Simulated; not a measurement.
# Molecular dynamics of CH6O3Si (part 1 of 4)

System: CH6O3Si.
Method: RKS B3LYP-D4/STO-3G.

It belongs to a series of runs on one base structure; here: dynamics from the start.

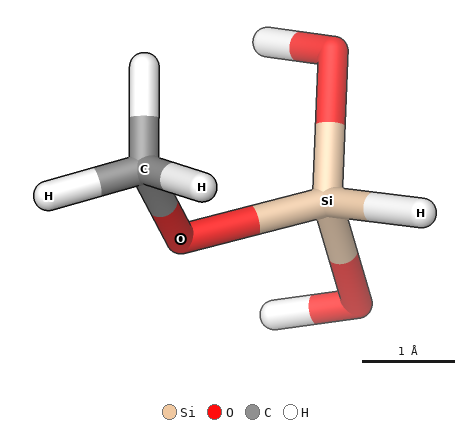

Fig. 1: The input geometry (stick view, seen at a tilt). Bond lengths as drawn: C–H 1.11 Å, C–O 1.46 Å, H–O 1.02 Å, H–Si 1.45 Å and O–Si 1.70 to 1.72 Å.

Results in brief:

| quantity | value |
| --- | --- |
| outcome | finished |
| mean temperature over the second half | 1408 K |
| trajectory | 500 steps, 125 fs |
| ensemble | nvt_langevin |
| temperature in the input | 1500.0 K |
| time step | 0.25 fs |
| potential energy (last step) | −14963.2749 eV |
| mean-field energy (last step) | −14962.9545 eV |
| largest force (length of the vector) (last step) | 6.602 eV/Å |
| hardware | 1 thread of Arm Neoverse V2, 24 GiB of memory available, shared host |
| wall time | 15 min |
| peak memory | 0.098 GiB |

So short a trajectory is not equilibrated. The logged temperature at the start can lie below the typed one, since it is counted over all degrees of freedom.

The input:
```yaml
crystal:
  periodic: [false, false, false]
  atoms:
    - { symbol: Si, position_ang: [-0.133713, -0.066735, 0.028155] }
    - { symbol: O, position_ang: [0.166776, -0.41085, 1.68657] }
    - { symbol: C, position_ang: [-1.049111, -0.300832, 2.489911] }
    - { symbol: H, position_ang: [-1.859112, -0.993564, 2.16523] }
    - { symbol: H, position_ang: [-0.786837, -0.561053, 3.535147] }
    - { symbol: H, position_ang: [-1.478785, 0.727111, 2.499242] }
    - { symbol: O, position_ang: [1.415154, -0.078348, -0.677656] }
    - { symbol: H, position_ang: [1.920338, -0.814505, -0.17805] }
    - { symbol: H, position_ang: [-0.751653, 1.214331, -0.235178] }
    - { symbol: O, position_ang: [-1.216053, -1.208155, -0.626351] }
    - { symbol: H, position_ang: [-0.782003, -2.119501, -0.459618] }
basis:
  gaussian: { orbitals: STO-3G }
hamiltonian:
  xc: b3lyp
  dispersion: d4
md:
  timestep: 0.25
  n_steps: 500
  ensemble: nvt_langevin
  temperature: 1500.0
  initial_velocities: maxwell_boltzmann
  seed: 68485
  friction: 0.05
```

Launched with:
```bash
dft run input.yaml --threads 1 --pin off --max-ram 2048MiB --backend cpu --events-out ev --progress --plain --runs-dir out
```

Output:
```
Engine: dft, aarch64-unknown-linux-gnu
Functional definition: B3LYP
  parameter a0 = 0.2
  parameter ax = 0.72
  parameter ac = 0.81
  exchange = (1 - a0 - ax)*slater_x + ax*b88_x + a0*exact_x
  correlation = (1 - ac)*vwn_rpa_c + ac*lyp_c
509 factors; integrals over basis functions are off by at most 8.5e-6 eV
mean field evaluation 1: about -14960.3916 eV, gradient 3.4e1 eV
mean field evaluation 2: about -14960.1444 eV, gradient 3.7e1 eV
mean field evaluation 4: about -14964.3779 eV, gradient 7.8e-1 eV
mean field evaluation 8: about -14964.3454 eV, gradient 2.0e-2 eV
mean field -14964.34535269 eV, -549.9295485139 hartree, gradient 1.5e-5 eV, S^2 0.000000; 0 other end points of the search recorded, 0 dependent functions left out
the calculation of the forces begins
reference -14964.34554056 eV, -549.9295554180 hartree; 25, 25 occupied and 10, 10 virtual orbitals, 509 factors
md step     0: t =     0.00 fs  T =  1363.6 K  F+E_penalty+E_count = -14964.66765348 eV  E_kin = 1.938900 eV  (22 SCF iters)
these checks for a lower state are left out or cut short: starts, cluster_reference, orbital_swaps, neighbouring_geometries, increment
509 factors; integrals over basis functions are off by at most 9.0e-6 eV
mean field evaluation 16: about -14964.3708 eV, gradient 3.3e-3 eV
mean field -14964.33525610 eV, -549.9291774711 hartree, gradient 2.3e-5 eV, S^2 0.000000; 0 other end points of the search recorded, 0 dependent functions left out
the calculation of the forces begins
reference -14964.33544415 eV, -549.9291843818 hartree; 25, 25 occupied and 10, 10 virtual orbitals, 509 factors
md step     1: t =     0.25 fs  T =  1263.3 K  F+E_penalty+E_count = -14964.65750588 eV  E_kin = 1.796186 eV  (26 SCF iters, 3 dispersion substeps)
[... from here on the SCF iterations and repeated set-up lines of each step are left out, up to the last step ...]
md step     2: t =     0.50 fs  T =  1283.2 K  F+E_penalty+E_count = -14964.63280465 eV  E_kin = 1.824510 eV  (26 SCF iters, 3 dispersion substeps)
md step     3: t =     0.75 fs  T =  1344.4 K  F+E_penalty+E_count = -14964.59596659 eV  E_kin = 1.911593 eV  (26 SCF iters, 3 dispersion substeps)
md step     4: t =     1.00 fs  T =  1412.2 K  F+E_penalty+E_count = -14964.55090218 eV  E_kin = 2.007898 eV  (26 SCF iters, 3 dispersion substeps)
md step     5: t =     1.25 fs  T =  1380.0 K  F+E_penalty+E_count = -14964.50447849 eV  E_kin = 1.962160 eV  (26 SCF iters, 3 dispersion substeps)
md step     6: t =     1.50 fs  T =  1281.5 K  F+E_penalty+E_count = -14964.45804021 eV  E_kin = 1.822054 eV  (26 SCF iters, 3 dispersion substeps)
md step     7: t =     1.75 fs  T =  1203.5 K  F+E_penalty+E_count = -14964.41250359 eV  E_kin = 1.711211 eV  (26 SCF iters, 3 dispersion substeps)
md step     8: t =     2.00 fs  T =  1203.7 K  F+E_penalty+E_count = -14964.36989779 eV  E_kin = 1.711468 eV  (27 SCF iters, 3 dispersion substeps)
md step     9: t =     2.25 fs  T =  1194.9 K  F+E_penalty+E_count = -14964.32907309 eV  E_kin = 1.699023 eV  (27 SCF iters, 3 dispersion substeps)
md step    10: t =     2.50 fs  T =  1027.2 K  F+E_penalty+E_count = -14964.29080540 eV  E_kin = 1.460499 eV  (26 SCF iters, 3 dispersion substeps)
md step    11: t =     2.75 fs  T =  1031.8 K  F+E_penalty+E_count = -14964.25639559 eV  E_kin = 1.467042 eV  (26 SCF iters, 3 dispersion substeps)
md step    12: t =     3.00 fs  T =  1077.7 K  F+E_penalty+E_count = -14964.22502396 eV  E_kin = 1.532330 eV  (26 SCF iters, 3 dispersion substeps)
md step    13: t =     3.25 fs  T =  1081.3 K  F+E_penalty+E_count = -14964.19099135 eV  E_kin = 1.537401 eV  (27 SCF iters, 3 dispersion substeps)
md step    14: t =     3.50 fs  T =  1082.2 K  F+E_penalty+E_count = -14964.15529176 eV  E_kin = 1.538798 eV  (27 SCF iters, 3 dispersion substeps)
md step    15: t =     3.75 fs  T =  1089.9 K  F+E_penalty+E_count = -14964.11781723 eV  E_kin = 1.549675 eV  (28 SCF iters, 3 dispersion substeps)
md step    16: t =     4.00 fs  T =  1103.9 K  F+E_penalty+E_count = -14964.07646943 eV  E_kin = 1.569578 eV  (24 SCF iters, 3 dispersion substeps)
md step    17: t =     4.25 fs  T =   988.5 K  F+E_penalty+E_count = -14964.03660491 eV  E_kin = 1.405485 eV  (27 SCF iters, 3 dispersion substeps)
md step    18: t =     4.50 fs  T =  1028.9 K  F+E_penalty+E_count = -14963.99886803 eV  E_kin = 1.463017 eV  (27 SCF iters, 3 dispersion substeps)
md step    19: t =     4.75 fs  T =  1041.3 K  F+E_penalty+E_count = -14963.95732497 eV  E_kin = 1.480520 eV  (27 SCF iters, 3 dispersion substeps)
md step    20: t =     5.00 fs  T =   936.5 K  F+E_penalty+E_count = -14963.91913765 eV  E_kin = 1.331603 eV  (27 SCF iters, 3 dispersion substeps)
md step    21: t =     5.25 fs  T =   949.8 K  F+E_penalty+E_count = -14963.88692118 eV  E_kin = 1.350516 eV  (27 SCF iters, 3 dispersion substeps)
md step    22: t =     5.50 fs  T =   811.3 K  F+E_penalty+E_count = -14963.85537148 eV  E_kin = 1.153489 eV  (28 SCF iters, 3 dispersion substeps)
md step    23: t =     5.75 fs  T =   899.9 K  F+E_penalty+E_count = -14963.82573001 eV  E_kin = 1.279602 eV  (27 SCF iters, 3 dispersion substeps)
md step    24: t =     6.00 fs  T =   923.1 K  F+E_penalty+E_count = -14963.79727824 eV  E_kin = 1.312479 eV  (28 SCF iters, 3 dispersion substeps)
md step    25: t =     6.25 fs  T =   809.1 K  F+E_penalty+E_count = -14963.76862362 eV  E_kin = 1.150466 eV  (28 SCF iters, 3 dispersion substeps)
md step    26: t =     6.50 fs  T =   869.6 K  F+E_penalty+E_count = -14963.74048060 eV  E_kin = 1.236514 eV  (28 SCF iters, 3 dispersion substeps)
md step    27: t =     6.75 fs  T =   880.8 K  F+E_penalty+E_count = -14963.71339094 eV  E_kin = 1.252357 eV  (28 SCF iters, 3 dispersion substeps)
md step    28: t =     7.00 fs  T =   820.6 K  F+E_penalty+E_count = -14963.69633249 eV  E_kin = 1.166795 eV  (27 SCF iters, 3 dispersion substeps)
md step    29: t =     7.25 fs  T =   887.9 K  F+E_penalty+E_count = -14963.68684176 eV  E_kin = 1.262489 eV  (27 SCF iters, 3 dispersion substeps)
md step    30: t =     7.50 fs  T =   903.1 K  F+E_penalty+E_count = -14963.67026449 eV  E_kin = 1.284034 eV  (28 SCF iters, 3 dispersion substeps)
md step    31: t =     7.75 fs  T =   952.3 K  F+E_penalty+E_count = -14963.64768278 eV  E_kin = 1.353978 eV  (27 SCF iters, 3 dispersion substeps)
md step    32: t =     8.00 fs  T =   942.2 K  F+E_penalty+E_count = -14963.62266641 eV  E_kin = 1.339654 eV  (27 SCF iters, 3 dispersion substeps)
md step    33: t =     8.25 fs  T =   899.0 K  F+E_penalty+E_count = -14963.59944917 eV  E_kin = 1.278256 eV  (27 SCF iters, 3 dispersion substeps)
md step    34: t =     8.50 fs  T =   826.8 K  F+E_penalty+E_count = -14963.58160765 eV  E_kin = 1.175592 eV  (25 SCF iters, 3 dispersion substeps)
md step    35: t =     8.75 fs  T =   842.1 K  F+E_penalty+E_count = -14963.56478275 eV  E_kin = 1.197323 eV  (27 SCF iters, 3 dispersion substeps)
md step    36: t =     9.00 fs  T =   901.1 K  F+E_penalty+E_count = -14963.55181920 eV  E_kin = 1.281256 eV  (27 SCF iters, 3 dispersion substeps)
md step    37: t =     9.25 fs  T =   841.0 K  F+E_penalty+E_count = -14963.55176810 eV  E_kin = 1.195846 eV  (27 SCF iters, 3 dispersion substeps)
md step    38: t =     9.50 fs  T =   776.0 K  F+E_penalty+E_count = -14963.56479654 eV  E_kin = 1.103434 eV  (28 SCF iters, 3 dispersion substeps)
md step    39: t =     9.75 fs  T =   721.9 K  F+E_penalty+E_count = -14963.58448280 eV  E_kin = 1.026388 eV  (27 SCF iters, 3 dispersion substeps)
md step    40: t =    10.00 fs  T =   774.0 K  F+E_penalty+E_count = -14963.60660560 eV  E_kin = 1.100515 eV  (28 SCF iters, 3 dispersion substeps)
md step    41: t =    10.25 fs  T =   729.6 K  F+E_penalty+E_count = -14963.63005350 eV  E_kin = 1.037354 eV  (27 SCF iters, 3 dispersion substeps)
md step    42: t =    10.50 fs  T =   733.8 K  F+E_penalty+E_count = -14963.65302955 eV  E_kin = 1.043371 eV  (27 SCF iters, 3 dispersion substeps)
md step    43: t =    10.75 fs  T =   836.8 K  F+E_penalty+E_count = -14963.67444831 eV  E_kin = 1.189807 eV  (28 SCF iters, 3 dispersion substeps)
md step    44: t =    11.00 fs  T =   892.0 K  F+E_penalty+E_count = -14963.69314391 eV  E_kin = 1.268263 eV  (28 SCF iters, 3 dispersion substeps)
md step    45: t =    11.25 fs  T =   852.4 K  F+E_penalty+E_count = -14963.70427900 eV  E_kin = 1.212056 eV  (28 SCF iters, 3 dispersion substeps)
md step    46: t =    11.50 fs  T =   918.8 K  F+E_penalty+E_count = -14963.70916105 eV  E_kin = 1.306415 eV  (28 SCF iters, 3 dispersion substeps)
md step    47: t =    11.75 fs  T =  1064.4 K  F+E_penalty+E_count = -14963.71040181 eV  E_kin = 1.513492 eV  (27 SCF iters, 3 dispersion substeps)
md step    48: t =    12.00 fs  T =  1072.0 K  F+E_penalty+E_count = -14963.71151242 eV  E_kin = 1.524287 eV  (27 SCF iters, 3 dispersion substeps)
md step    49: t =    12.25 fs  T =  1127.7 K  F+E_penalty+E_count = -14963.71766502 eV  E_kin = 1.603428 eV  (28 SCF iters, 3 dispersion substeps)
md step    50: t =    12.50 fs  T =  1194.0 K  F+E_penalty+E_count = -14963.72583781 eV  E_kin = 1.697669 eV  (28 SCF iters, 3 dispersion substeps)
md step    51: t =    12.75 fs  T =  1266.9 K  F+E_penalty+E_count = -14963.73145693 eV  E_kin = 1.801348 eV  (27 SCF iters, 3 dispersion substeps)
md step    52: t =    13.00 fs  T =  1336.6 K  F+E_penalty+E_count = -14963.73498215 eV  E_kin = 1.900429 eV  (28 SCF iters, 3 dispersion substeps)
md step    53: t =    13.25 fs  T =  1285.0 K  F+E_penalty+E_count = -14963.73771403 eV  E_kin = 1.827023 eV  (24 SCF iters, 3 dispersion substeps)
md step    54: t =    13.50 fs  T =  1327.1 K  F+E_penalty+E_count = -14963.73829272 eV  E_kin = 1.886901 eV  (27 SCF iters, 3 dispersion substeps)
md step    55: t =    13.75 fs  T =  1153.7 K  F+E_penalty+E_count = -14963.73914521 eV  E_kin = 1.640444 eV  (28 SCF iters, 3 dispersion substeps)
md step    56: t =    14.00 fs  T =  1131.1 K  F+E_penalty+E_count = -14963.73945701 eV  E_kin = 1.608287 eV  (27 SCF iters, 3 dispersion substeps)
md step    57: t =    14.25 fs  T =  1080.0 K  F+E_penalty+E_count = -14963.73940941 eV  E_kin = 1.535652 eV  (27 SCF iters, 3 dispersion substeps)
md step    58: t =    14.50 fs  T =  1025.9 K  F+E_penalty+E_count = -14963.74314724 eV  E_kin = 1.458677 eV  (28 SCF iters, 3 dispersion substeps)
md step    59: t =    14.75 fs  T =   975.3 K  F+E_penalty+E_count = -14963.75793902 eV  E_kin = 1.386808 eV  (28 SCF iters, 3 dispersion substeps)
md step    60: t =    15.00 fs  T =   877.1 K  F+E_penalty+E_count = -14963.78319983 eV  E_kin = 1.247112 eV  (27 SCF iters, 3 dispersion substeps)
md step    61: t =    15.25 fs  T =   896.6 K  F+E_penalty+E_count = -14963.80893526 eV  E_kin = 1.274775 eV  (27 SCF iters, 3 dispersion substeps)
md step    62: t =    15.50 fs  T =   931.7 K  F+E_penalty+E_count = -14963.83579407 eV  E_kin = 1.324802 eV  (27 SCF iters, 3 dispersion substeps)
md step    63: t =    15.75 fs  T =  1002.5 K  F+E_penalty+E_count = -14963.86400229 eV  E_kin = 1.425400 eV  (27 SCF iters, 3 dispersion substeps)
md step    64: t =    16.00 fs  T =   944.6 K  F+E_penalty+E_count = -14963.88743355 eV  E_kin = 1.343116 eV  (27 SCF iters, 3 dispersion substeps)
md step    65: t =    16.25 fs  T =   927.8 K  F+E_penalty+E_count = -14963.90261752 eV  E_kin = 1.319269 eV  (27 SCF iters, 3 dispersion substeps)
md step    66: t =    16.50 fs  T =   894.7 K  F+E_penalty+E_count = -14963.90573512 eV  E_kin = 1.272164 eV  (27 SCF iters, 3 dispersion substeps)
md step    67: t =    16.75 fs  T =   860.2 K  F+E_penalty+E_count = -14963.89838614 eV  E_kin = 1.223044 eV  (27 SCF iters, 3 dispersion substeps)
md step    68: t =    17.00 fs  T =   906.3 K  F+E_penalty+E_count = -14963.88517219 eV  E_kin = 1.288582 eV  (26 SCF iters, 3 dispersion substeps)
md step    69: t =    17.25 fs  T =   860.0 K  F+E_penalty+E_count = -14963.86851951 eV  E_kin = 1.222792 eV  (26 SCF iters, 3 dispersion substeps)
md step    70: t =    17.50 fs  T =   824.2 K  F+E_penalty+E_count = -14963.85130760 eV  E_kin = 1.171829 eV  (26 SCF iters, 3 dispersion substeps)
md step    71: t =    17.75 fs  T =   847.2 K  F+E_penalty+E_count = -14963.83646023 eV  E_kin = 1.204664 eV  (23 SCF iters, 3 dispersion substeps)
md step    72: t =    18.00 fs  T =   851.1 K  F+E_penalty+E_count = -14963.82400708 eV  E_kin = 1.210164 eV  (26 SCF iters, 3 dispersion substeps)
md step    73: t =    18.25 fs  T =   811.0 K  F+E_penalty+E_count = -14963.82069521 eV  E_kin = 1.153117 eV  (26 SCF iters, 3 dispersion substeps)
md step    74: t =    18.50 fs  T =   980.9 K  F+E_penalty+E_count = -14963.82785700 eV  E_kin = 1.394770 eV  (26 SCF iters, 3 dispersion substeps)
md step    75: t =    18.75 fs  T =   987.2 K  F+E_penalty+E_count = -14963.84115470 eV  E_kin = 1.403643 eV  (26 SCF iters, 3 dispersion substeps)
md step    76: t =    19.00 fs  T =   971.2 K  F+E_penalty+E_count = -14963.85297448 eV  E_kin = 1.380899 eV  (26 SCF iters, 3 dispersion substeps)
md step    77: t =    19.25 fs  T =  1078.8 K  F+E_penalty+E_count = -14963.85758192 eV  E_kin = 1.533929 eV  (26 SCF iters, 3 dispersion substeps)
md step    78: t =    19.50 fs  T =  1081.6 K  F+E_penalty+E_count = -14963.85938251 eV  E_kin = 1.537819 eV  (26 SCF iters, 3 dispersion substeps)
md step    79: t =    19.75 fs  T =  1087.9 K  F+E_penalty+E_count = -14963.85340567 eV  E_kin = 1.546888 eV  (26 SCF iters, 3 dispersion substeps)
md step    80: t =    20.00 fs  T =  1059.8 K  F+E_penalty+E_count = -14963.83827654 eV  E_kin = 1.506854 eV  (26 SCF iters, 3 dispersion substeps)
md step    81: t =    20.25 fs  T =  1097.2 K  F+E_penalty+E_count = -14963.82044655 eV  E_kin = 1.560023 eV  (26 SCF iters, 3 dispersion substeps)
md step    82: t =    20.50 fs  T =  1076.3 K  F+E_penalty+E_count = -14963.79861025 eV  E_kin = 1.530386 eV  (26 SCF iters, 3 dispersion substeps)
md step    83: t =    20.75 fs  T =  1065.7 K  F+E_penalty+E_count = -14963.77682746 eV  E_kin = 1.515260 eV  (26 SCF iters, 3 dispersion substeps)
md step    84: t =    21.00 fs  T =  1080.6 K  F+E_penalty+E_count = -14963.75921339 eV  E_kin = 1.536427 eV  (26 SCF iters, 3 dispersion substeps)
md step    85: t =    21.25 fs  T =  1108.9 K  F+E_penalty+E_count = -14963.73958607 eV  E_kin = 1.576658 eV  (26 SCF iters, 3 dispersion substeps)
md step    86: t =    21.50 fs  T =  1128.0 K  F+E_penalty+E_count = -14963.71851970 eV  E_kin = 1.603852 eV  (26 SCF iters, 3 dispersion substeps)
md step    87: t =    21.75 fs  T =  1209.5 K  F+E_penalty+E_count = -14963.69652487 eV  E_kin = 1.719778 eV  (26 SCF iters, 3 dispersion substeps)
md step    88: t =    22.00 fs  T =  1234.6 K  F+E_penalty+E_count = -14963.67198004 eV  E_kin = 1.755465 eV  (26 SCF iters, 3 dispersion substeps)
md step    89: t =    22.25 fs  T =  1281.0 K  F+E_penalty+E_count = -14963.64672604 eV  E_kin = 1.821445 eV  (22 SCF iters, 3 dispersion substeps)
md step    90: t =    22.50 fs  T =  1302.0 K  F+E_penalty+E_count = -14963.61696481 eV  E_kin = 1.851272 eV  (26 SCF iters, 3 dispersion substeps)
md step    91: t =    22.75 fs  T =  1443.1 K  F+E_penalty+E_count = -14963.57518948 eV  E_kin = 2.051894 eV  (26 SCF iters, 3 dispersion substeps)
md step    92: t =    23.00 fs  T =  1298.1 K  F+E_penalty+E_count = -14963.52255175 eV  E_kin = 1.845694 eV  (26 SCF iters, 3 dispersion substeps)
md step    93: t =    23.25 fs  T =  1456.9 K  F+E_penalty+E_count = -14963.47249308 eV  E_kin = 2.071458 eV  (26 SCF iters, 3 dispersion substeps)
md step    94: t =    23.50 fs  T =  1359.1 K  F+E_penalty+E_count = -14963.43462197 eV  E_kin = 1.932504 eV  (26 SCF iters, 3 dispersion substeps)
md step    95: t =    23.75 fs  T =  1302.9 K  F+E_penalty+E_count = -14963.39819065 eV  E_kin = 1.852499 eV  (26 SCF iters, 3 dispersion substeps)
```
